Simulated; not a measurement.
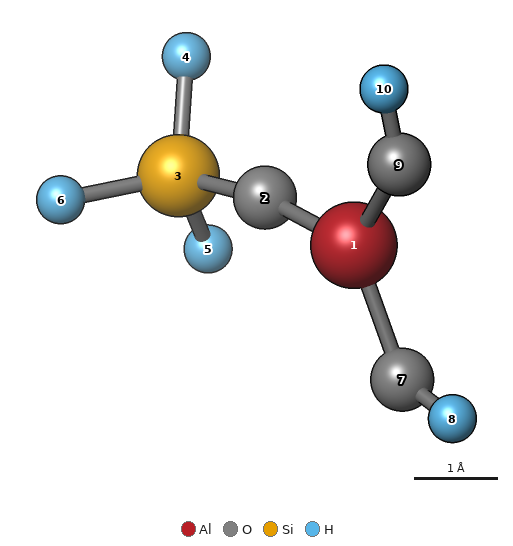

Figure 1. The starting structure (ball-and-stick view, seen at a tilt; atoms are numbered from 1 in the order of the input). Sticks mark near contacts. Bond lengths as drawn: Al–O 1.72 to 1.74 Å, H–O 0.97 Å, H–Si 1.52 Å and O–Si 1.71 Å.

**Run report: AlSiH₅O₃, molecular dynamics (part 1 of 2)**

The run: molecular dynamics of AlSiH₅O₃. Method and program: RKS revPBE/6-31G.

It belongs to a series of runs on one base structure; here: dynamics from the start. Figures and captions count atoms from 1; the log counts them from 0 in places.

Input:
```yaml
crystal:
  periodic: [false, false, false]
  atoms:
    - { symbol: Al, position_ang: [-0.208575, -0.343852, -0.163175] }
    - { symbol: O, position_ang: [-0.947553, -0.397529, 1.384425] }
    - { symbol: Si, position_ang: [-1.367797, -0.436359, 3.043128] }
    - { symbol: H, position_ang: [-2.636845, -1.249572, 3.226003] }
    - { symbol: H, position_ang: [-0.262419, -1.066137, 3.872364] }
    - { symbol: H, position_ang: [-1.612514, 0.973296, 3.551937] }
    - { symbol: O, position_ang: [1.527876, -0.285618, -0.280091] }
    - { symbol: H, position_ang: [2.093019, -0.252065, -1.072177] }
    - { symbol: O, position_ang: [-1.12163, -0.346506, -1.647223] }
    - { symbol: H, position_ang: [-2.076363, -0.374958, -1.828591] }
basis:
  gaussian: { orbitals: "6-31G" }
hamiltonian:
  xc: revpbe
md:
  timestep: 0.25
  n_steps: 100
  ensemble: nvt_langevin
  temperature: 700.0
  initial_velocities: maxwell_boltzmann
  seed: 241328
  friction: 0.005
```

Machine: 1 thread of Arm Neoverse V1, 24 GiB of memory available, shared host.

Command:
```bash
dft run input.yaml --threads 1 --pin off --max-ram 2048MiB --backend cpu --events-out ev --progress --plain --runs-dir out
```

Log:
```
Engine: dft, aarch64-unknown-linux-gnu
Functional definition: revPBE
  parameter kappa = 1.245
  parameter beta = 0.06672455060314922
  exchange = pbe_x(kappa = kappa, mu = beta*pi^2/3)
  correlation = pbe_c(beta = beta)
745 factors; integrals over basis functions are off by at most 1.7e-4 eV
mean field evaluation 1: about -20674.4743 eV, gradient 9.9e1 eV
mean field evaluation 2: about -20575.0206 eV, gradient 2.3e2 eV
mean field evaluation 4: about -20690.9510 eV, gradient 2.7e1 eV
mean field evaluation 8: about -20692.3450 eV, gradient 4.0e-1 eV
mean field evaluation 16: about -20692.3338 eV, gradient 1.8e-5 eV
mean field -20692.33383511 eV, -760.4292426728 hartree, gradient 1.8e-5 eV, S^2 0.000000; 0 other end points of the search recorded, 0 dependent functions left out
the calculation of the forces begins
reference -20692.33389934 eV, -760.4292450330 hartree; 28, 28 occupied and 35, 35 virtual orbitals, 745 factors
md step     0: t =     0.00 fs  T =   630.0 K  F+E_penalty+E_count = -20692.33383511 eV  E_kin = 0.814338 eV  (26 SCF iters)
these checks for a lower state are left out or cut short: starts, cluster_reference, orbital_swaps, neighbouring_geometries, increment
745 factors; integrals over basis functions are off by at most 1.7e-4 eV
mean field -20692.32959050 eV, -760.4290866862 hartree, gradient 1.8e-5 eV, S^2 0.000000; 0 other end points of the search recorded, 0 dependent functions left out
the calculation of the forces begins
reference -20692.32965468 eV, -760.4290890446 hartree; 28, 28 occupied and 35, 35 virtual orbitals, 745 factors
md step     1: t =     0.25 fs  T =   631.3 K  F+E_penalty+E_count = -20692.32959050 eV  E_kin = 0.816052 eV  (30 SCF iters)
[... from here on the SCF iterations and repeated set-up lines of each step are left out, up to the last step ...]
md step     2: t =     0.50 fs  T =   634.6 K  F+E_penalty+E_count = -20692.31758990 eV  E_kin = 0.820279 eV  (30 SCF iters)
md step     3: t =     0.75 fs  T =   624.5 K  F+E_penalty+E_count = -20692.29862786 eV  E_kin = 0.807264 eV  (30 SCF iters)
md step     4: t =     1.00 fs  T =   608.9 K  F+E_penalty+E_count = -20692.27478202 eV  E_kin = 0.787045 eV  (29 SCF iters)
md step     5: t =     1.25 fs  T =   599.2 K  F+E_penalty+E_count = -20692.24803830 eV  E_kin = 0.774552 eV  (29 SCF iters)
md step     6: t =     1.50 fs  T =   578.1 K  F+E_penalty+E_count = -20692.21910292 eV  E_kin = 0.747231 eV  (29 SCF iters)
md step     7: t =     1.75 fs  T =   536.9 K  F+E_penalty+E_count = -20692.18966532 eV  E_kin = 0.693939 eV  (22 SCF iters)
md step     8: t =     2.00 fs  T =   504.2 K  F+E_penalty+E_count = -20692.16163785 eV  E_kin = 0.651703 eV  (22 SCF iters)
md step     9: t =     2.25 fs  T =   479.2 K  F+E_penalty+E_count = -20692.13679337 eV  E_kin = 0.619438 eV  (22 SCF iters)
md step    10: t =     2.50 fs  T =   461.7 K  F+E_penalty+E_count = -20692.11518946 eV  E_kin = 0.596748 eV  (22 SCF iters)
md step    11: t =     2.75 fs  T =   454.2 K  F+E_penalty+E_count = -20692.09757790 eV  E_kin = 0.587139 eV  (22 SCF iters)
md step    12: t =     3.00 fs  T =   445.8 K  F+E_penalty+E_count = -20692.08613677 eV  E_kin = 0.576179 eV  (22 SCF iters)
md step    13: t =     3.25 fs  T =   444.7 K  F+E_penalty+E_count = -20692.08086315 eV  E_kin = 0.574764 eV  (22 SCF iters)
md step    14: t =     3.50 fs  T =   465.2 K  F+E_penalty+E_count = -20692.08001129 eV  E_kin = 0.601260 eV  (22 SCF iters)
md step    15: t =     3.75 fs  T =   470.2 K  F+E_penalty+E_count = -20692.08273171 eV  E_kin = 0.607768 eV  (23 SCF iters)
md step    16: t =     4.00 fs  T =   488.0 K  F+E_penalty+E_count = -20692.08878867 eV  E_kin = 0.630751 eV  (23 SCF iters)
md step    17: t =     4.25 fs  T =   504.9 K  F+E_penalty+E_count = -20692.09571259 eV  E_kin = 0.652684 eV  (30 SCF iters)
md step    18: t =     4.50 fs  T =   499.8 K  F+E_penalty+E_count = -20692.10194829 eV  E_kin = 0.646100 eV  (30 SCF iters)
md step    19: t =     4.75 fs  T =   503.1 K  F+E_penalty+E_count = -20692.10581548 eV  E_kin = 0.650336 eV  (30 SCF iters)
md step    20: t =     5.00 fs  T =   497.1 K  F+E_penalty+E_count = -20692.10546099 eV  E_kin = 0.642490 eV  (26 SCF iters)
md step    21: t =     5.25 fs  T =   488.9 K  F+E_penalty+E_count = -20692.10074239 eV  E_kin = 0.631951 eV  (30 SCF iters)
md step    22: t =     5.50 fs  T =   485.4 K  F+E_penalty+E_count = -20692.09059050 eV  E_kin = 0.627461 eV  (30 SCF iters)
md step    23: t =     5.75 fs  T =   471.5 K  F+E_penalty+E_count = -20692.07460512 eV  E_kin = 0.609421 eV  (30 SCF iters)
md step    24: t =     6.00 fs  T =   468.8 K  F+E_penalty+E_count = -20692.05503163 eV  E_kin = 0.606019 eV  (30 SCF iters)
md step    25: t =     6.25 fs  T =   466.3 K  F+E_penalty+E_count = -20692.03406226 eV  E_kin = 0.602677 eV  (30 SCF iters)
md step    26: t =     6.50 fs  T =   461.7 K  F+E_penalty+E_count = -20692.01368942 eV  E_kin = 0.596819 eV  (23 SCF iters)
md step    27: t =     6.75 fs  T =   452.1 K  F+E_penalty+E_count = -20691.99610646 eV  E_kin = 0.584327 eV  (23 SCF iters)
md step    28: t =     7.00 fs  T =   447.6 K  F+E_penalty+E_count = -20691.98417314 eV  E_kin = 0.578612 eV  (23 SCF iters)
md step    29: t =     7.25 fs  T =   450.8 K  F+E_penalty+E_count = -20691.97890551 eV  E_kin = 0.582650 eV  (23 SCF iters)
md step    30: t =     7.50 fs  T =   451.5 K  F+E_penalty+E_count = -20691.97855731 eV  E_kin = 0.583625 eV  (23 SCF iters)
md step    31: t =     7.75 fs  T =   470.7 K  F+E_penalty+E_count = -20691.98150431 eV  E_kin = 0.608421 eV  (23 SCF iters)
md step    32: t =     8.00 fs  T =   480.2 K  F+E_penalty+E_count = -20691.98574980 eV  E_kin = 0.620762 eV  (29 SCF iters)
md step    33: t =     8.25 fs  T =   469.4 K  F+E_penalty+E_count = -20691.98857679 eV  E_kin = 0.606742 eV  (30 SCF iters)
md step    34: t =     8.50 fs  T =   464.9 K  F+E_penalty+E_count = -20691.98754302 eV  E_kin = 0.600901 eV  (30 SCF iters)
md step    35: t =     8.75 fs  T =   464.2 K  F+E_penalty+E_count = -20691.98181058 eV  E_kin = 0.599962 eV  (30 SCF iters)
md step    36: t =     9.00 fs  T =   478.4 K  F+E_penalty+E_count = -20691.97165084 eV  E_kin = 0.618443 eV  (30 SCF iters)
md step    37: t =     9.25 fs  T =   470.1 K  F+E_penalty+E_count = -20691.95745949 eV  E_kin = 0.607594 eV  (30 SCF iters)
md step    38: t =     9.50 fs  T =   472.3 K  F+E_penalty+E_count = -20691.93962221 eV  E_kin = 0.610550 eV  (30 SCF iters)
md step    39: t =     9.75 fs  T =   459.3 K  F+E_penalty+E_count = -20691.91873955 eV  E_kin = 0.593732 eV  (28 SCF iters)
md step    40: t =    10.00 fs  T =   444.3 K  F+E_penalty+E_count = -20691.89652036 eV  E_kin = 0.574318 eV  (30 SCF iters)
md step    41: t =    10.25 fs  T =   438.3 K  F+E_penalty+E_count = -20691.87490874 eV  E_kin = 0.566604 eV  (23 SCF iters)
md step    42: t =    10.50 fs  T =   434.0 K  F+E_penalty+E_count = -20691.85530492 eV  E_kin = 0.560963 eV  (23 SCF iters)
md step    43: t =    10.75 fs  T =   405.5 K  F+E_penalty+E_count = -20691.83818907 eV  E_kin = 0.524157 eV  (23 SCF iters)
md step    44: t =    11.00 fs  T =   391.5 K  F+E_penalty+E_count = -20691.82407829 eV  E_kin = 0.505995 eV  (23 SCF iters)
md step    45: t =    11.25 fs  T =   377.5 K  F+E_penalty+E_count = -20691.81475328 eV  E_kin = 0.487928 eV  (23 SCF iters)
md step    46: t =    11.50 fs  T =   375.9 K  F+E_penalty+E_count = -20691.81024236 eV  E_kin = 0.485882 eV  (23 SCF iters)
md step    47: t =    11.75 fs  T =   379.2 K  F+E_penalty+E_count = -20691.81024374 eV  E_kin = 0.490130 eV  (22 SCF iters)
md step    48: t =    12.00 fs  T =   372.8 K  F+E_penalty+E_count = -20691.81593757 eV  E_kin = 0.481838 eV  (22 SCF iters)
md step    49: t =    12.25 fs  T =   394.7 K  F+E_penalty+E_count = -20691.82719503 eV  E_kin = 0.510234 eV  (22 SCF iters)
md step    50: t =    12.50 fs  T =   413.6 K  F+E_penalty+E_count = -20691.84331992 eV  E_kin = 0.534682 eV  (22 SCF iters)
md step    51: t =    12.75 fs  T =   411.1 K  F+E_penalty+E_count = -20691.86373958 eV  E_kin = 0.531393 eV  (23 SCF iters)
md step    52: t =    13.00 fs  T =   432.5 K  F+E_penalty+E_count = -20691.88671089 eV  E_kin = 0.559110 eV  (23 SCF iters)
md step    53: t =    13.25 fs  T =   456.6 K  F+E_penalty+E_count = -20691.91078453 eV  E_kin = 0.590225 eV  (23 SCF iters)
md step    54: t =    13.50 fs  T =   485.4 K  F+E_penalty+E_count = -20691.93469719 eV  E_kin = 0.627439 eV  (30 SCF iters)
md step    55: t =    13.75 fs  T =   502.6 K  F+E_penalty+E_count = -20691.95587645 eV  E_kin = 0.649666 eV  (30 SCF iters)
md step    56: t =    14.00 fs  T =   528.4 K  F+E_penalty+E_count = -20691.97230951 eV  E_kin = 0.682973 eV  (30 SCF iters)
md step    57: t =    14.25 fs  T =   539.1 K  F+E_penalty+E_count = -20691.98265322 eV  E_kin = 0.696847 eV  (30 SCF iters)
md step    58: t =    14.50 fs  T =   538.7 K  F+E_penalty+E_count = -20691.98540839 eV  E_kin = 0.696369 eV  (29 SCF iters)
md step    59: t =    14.75 fs  T =   539.9 K  F+E_penalty+E_count = -20691.98059955 eV  E_kin = 0.697850 eV  (29 SCF iters)
md step    60: t =    15.00 fs  T =   546.2 K  F+E_penalty+E_count = -20691.96895980 eV  E_kin = 0.705977 eV  (29 SCF iters)
md step    61: t =    15.25 fs  T =   534.7 K  F+E_penalty+E_count = -20691.95232613 eV  E_kin = 0.691108 eV  (27 SCF iters)
md step    62: t =    15.50 fs  T =   509.9 K  F+E_penalty+E_count = -20691.93269331 eV  E_kin = 0.659078 eV  (30 SCF iters)
md step    63: t =    15.75 fs  T =   487.0 K  F+E_penalty+E_count = -20691.91366010 eV  E_kin = 0.629493 eV  (30 SCF iters)
md step    64: t =    16.00 fs  T =   462.0 K  F+E_penalty+E_count = -20691.89811985 eV  E_kin = 0.597235 eV  (23 SCF iters)
md step    65: t =    16.25 fs  T =   457.1 K  F+E_penalty+E_count = -20691.88874782 eV  E_kin = 0.590822 eV  (23 SCF iters)
md step    66: t =    16.50 fs  T =   455.2 K  F+E_penalty+E_count = -20691.88785925 eV  E_kin = 0.588419 eV  (23 SCF iters)
md step    67: t =    16.75 fs  T =   457.7 K  F+E_penalty+E_count = -20691.89376939 eV  E_kin = 0.591595 eV  (23 SCF iters)
md step    68: t =    17.00 fs  T =   458.8 K  F+E_penalty+E_count = -20691.90613909 eV  E_kin = 0.592988 eV  (23 SCF iters)
md step    69: t =    17.25 fs  T =   466.8 K  F+E_penalty+E_count = -20691.92338787 eV  E_kin = 0.603357 eV  (23 SCF iters)
md step    70: t =    17.50 fs  T =   500.6 K  F+E_penalty+E_count = -20691.94226911 eV  E_kin = 0.647089 eV  (30 SCF iters)
md step    71: t =    17.75 fs  T =   518.6 K  F+E_penalty+E_count = -20691.95943639 eV  E_kin = 0.670325 eV  (30 SCF iters)
md step    72: t =    18.00 fs  T =   516.7 K  F+E_penalty+E_count = -20691.97194613 eV  E_kin = 0.667862 eV  (30 SCF iters)
md step    73: t =    18.25 fs  T =   523.5 K  F+E_penalty+E_count = -20691.97774652 eV  E_kin = 0.676661 eV  (30 SCF iters)
md step    74: t =    18.50 fs  T =   517.0 K  F+E_penalty+E_count = -20691.97692248 eV  E_kin = 0.668310 eV  (30 SCF iters)
md step    75: t =    18.75 fs  T =   523.0 K  F+E_penalty+E_count = -20691.97073664 eV  E_kin = 0.676065 eV  (30 SCF iters)
md step    76: t =    19.00 fs  T =   490.1 K  F+E_penalty+E_count = -20691.96048777 eV  E_kin = 0.633482 eV  (29 SCF iters)
md step    77: t =    19.25 fs  T =   469.8 K  F+E_penalty+E_count = -20691.94788933 eV  E_kin = 0.607233 eV  (30 SCF iters)
md step    78: t =    19.50 fs  T =   459.4 K  F+E_penalty+E_count = -20691.93457378 eV  E_kin = 0.593760 eV  (30 SCF iters)
md step    79: t =    19.75 fs  T =   451.9 K  F+E_penalty+E_count = -20691.92256554 eV  E_kin = 0.584187 eV  (23 SCF iters)
md step    80: t =    20.00 fs  T =   452.3 K  F+E_penalty+E_count = -20691.91303545 eV  E_kin = 0.584635 eV  (22 SCF iters)
md step    81: t =    20.25 fs  T =   450.0 K  F+E_penalty+E_count = -20691.90734709 eV  E_kin = 0.581643 eV  (22 SCF iters)
md step    82: t =    20.50 fs  T =   431.2 K  F+E_penalty+E_count = -20691.90667478 eV  E_kin = 0.557330 eV  (27 SCF iters)
md step    83: t =    20.75 fs  T =   433.7 K  F+E_penalty+E_count = -20691.91105148 eV  E_kin = 0.560566 eV  (21 SCF iters)
md step    84: t =    21.00 fs  T =   438.5 K  F+E_penalty+E_count = -20691.92064475 eV  E_kin = 0.566800 eV  (22 SCF iters)
md step    85: t =    21.25 fs  T =   435.9 K  F+E_penalty+E_count = -20691.93507257 eV  E_kin = 0.563440 eV  (23 SCF iters)
md step    86: t =    21.50 fs  T =   451.6 K  F+E_penalty+E_count = -20691.95248644 eV  E_kin = 0.583682 eV  (23 SCF iters)
md step    87: t =    21.75 fs  T =   465.2 K  F+E_penalty+E_count = -20691.97221066 eV  E_kin = 0.601276 eV  (23 SCF iters)
md step    88: t =    22.00 fs  T =   485.0 K  F+E_penalty+E_count = -20691.99410646 eV  E_kin = 0.626908 eV  (23 SCF iters)
md step    89: t =    22.25 fs  T =   513.7 K  F+E_penalty+E_count = -20692.01673531 eV  E_kin = 0.663985 eV  (30 SCF iters)
md step    90: t =    22.50 fs  T =   526.0 K  F+E_penalty+E_count = -20692.03811937 eV  E_kin = 0.679935 eV  (30 SCF iters)
md step    91: t =    22.75 fs  T =   527.9 K  F+E_penalty+E_count = -20692.05719639 eV  E_kin = 0.682413 eV  (29 SCF iters)
md step    92: t =    23.00 fs  T =   542.5 K  F+E_penalty+E_count = -20692.07278408 eV  E_kin = 0.701226 eV  (30 SCF iters)
md step    93: t =    23.25 fs  T =   552.5 K  F+E_penalty+E_count = -20692.08275893 eV  E_kin = 0.714213 eV  (30 SCF iters)
md step    94: t =    23.50 fs  T =   559.0 K  F+E_penalty+E_count = -20692.08649935 eV  E_kin = 0.722620 eV  (29 SCF iters)
md step    95: t =    23.75 fs  T =   561.6 K  F+E_penalty+E_count = -20692.08382624 eV  E_kin = 0.725986 eV  (29 SCF iters)
md step    96: t =    24.00 fs  T =   540.6 K  F+E_penalty+E_count = -20692.07512536 eV  E_kin = 0.698762 eV  (29 SCF iters)
md step    97: t =    24.25 fs  T =   533.4 K  F+E_penalty+E_count = -20692.06226884 eV  E_kin = 0.689448 eV  (29 SCF iters)
md step    98: t =    24.50 fs  T =   539.6 K  F+E_penalty+E_count = -20692.04644022 eV  E_kin = 0.697462 eV  (29 SCF iters)
md step    99: t =    24.75 fs  T =   533.6 K  F+E_penalty+E_count = -20692.02900543 eV  E_kin = 0.689765 eV  (29 SCF iters)
these checks for a lower state are left out or cut short: starts, cluster_reference, orbital_swaps, neighbouring_geometries, increment
745 factors; integrals over basis functions are off by at most 1.7e-4 eV
mean field -20692.01230076 eV, -760.4174265031 hartree, gradient 1.8e-5 eV, S^2 0.000000; 0 other end points of the search recorded, 0 dependent functions left out
the calculation of the forces begins
reference -20692.01236502 eV, -760.4174288649 hartree; 28, 28 occupied and 35, 35 virtual orbitals, 745 factors
745 factors; integrals over basis functions are off by at most 1.7e-4 eV
mean field -20692.01230076 eV, -760.4174265031 hartree, gradient 1.8e-5 eV, S^2 0.000000; 1 other end points of the search recorded, 0 dependent functions left out
the calculation of the forces begins
reference -20692.01236502 eV, -760.4174288649 hartree; 28, 28 occupied and 35, 35 virtual orbitals, 745 factors
md step   100: t =    25.00 fs  T =   522.5 K  F+E_penalty+E_count = -20692.01230076 eV  E_kin = 0.675371 eV  (27 SCF iters)
```

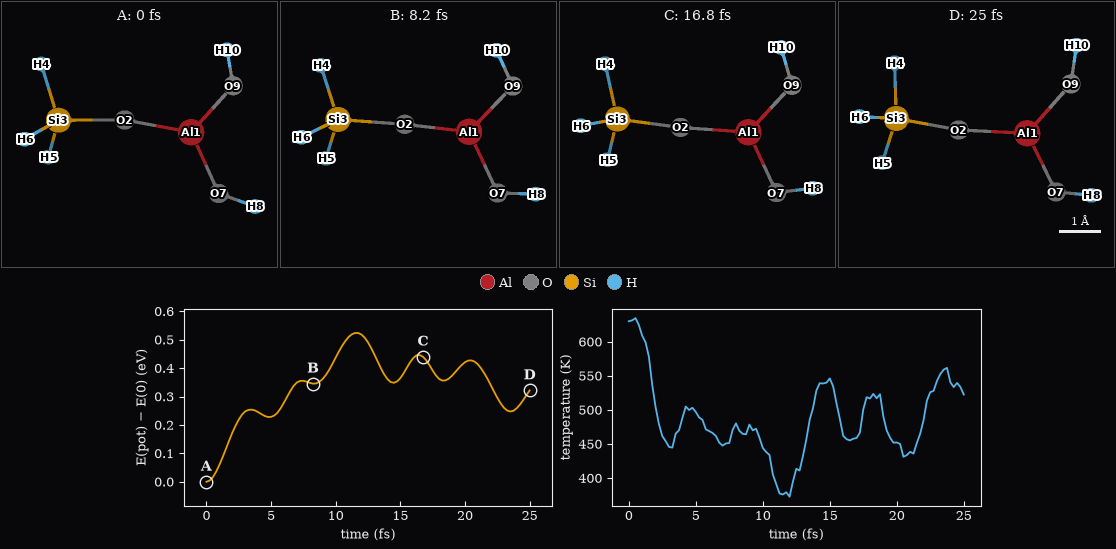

Figure 2. Frames of the molecular dynamics (ball-and-stick, seen at a tilt) above the curves, on which the letters mark them. The trajectory kept here has 101 frames over 25 fs. The temperature starts at 630 K, ranges from 373 to 635 K and averages 493 K over the second half. The potential energy ends 0.322 eV above its first value. After an unweighted best fit of the last frame on the first, the root-mean-square displacement is 0.30 Å, and H8 has moved furthest (0.49 Å).

```
Total energy: -20692.01236502 eV, -760.4174288649 hartree
Atom 0 at    -0.246892    -0.266162    -0.158246 Å, force    -0.594316    -0.289080     0.011929 eV/Å
Atom 1 at    -0.803801    -0.150328     1.478413 Å, force     0.094448    -0.051591    -1.098344 eV/Å
Atom 2 at    -1.350614    -0.460332     3.053577 Å, force     0.025976     0.419024     0.449320 eV/Å
Atom 3 at    -2.334154    -1.616123     3.010509 Å, force     0.064729    -0.159725     0.173507 eV/Å
Atom 4 at    -0.115303    -0.786432     3.972601 Å, force    -0.771464     0.215535    -0.308451 eV/Å
Atom 5 at    -2.175151     0.789364     3.456109 Å, force     0.398691    -0.403923     0.227315 eV/Å
Atom 6 at     1.485138    -0.261360    -0.302858 Å, force    -1.307790     1.013536     1.880431 eV/Å
Atom 7 at     1.958578    -0.640368    -1.002829 Å, force     1.659128    -0.966157    -2.168492 eV/Å
Atom 8 at    -1.193974    -0.500066    -1.646315 Å, force    -0.006005    -0.281973     0.506666 eV/Å
Atom 9 at    -1.926480    -1.098809    -1.927876 Å, force     0.436602     0.504353     0.326119 eV/Å
Dipole moment:    -0.269990    -0.405952    -0.115970 e Å
```

Cost: the revPBE/6-31G dynamics run behind this (10 atoms in its input) took 5.2 min on one thread of Arm Neoverse V1. The machine was shared with other jobs. The program was a development build.
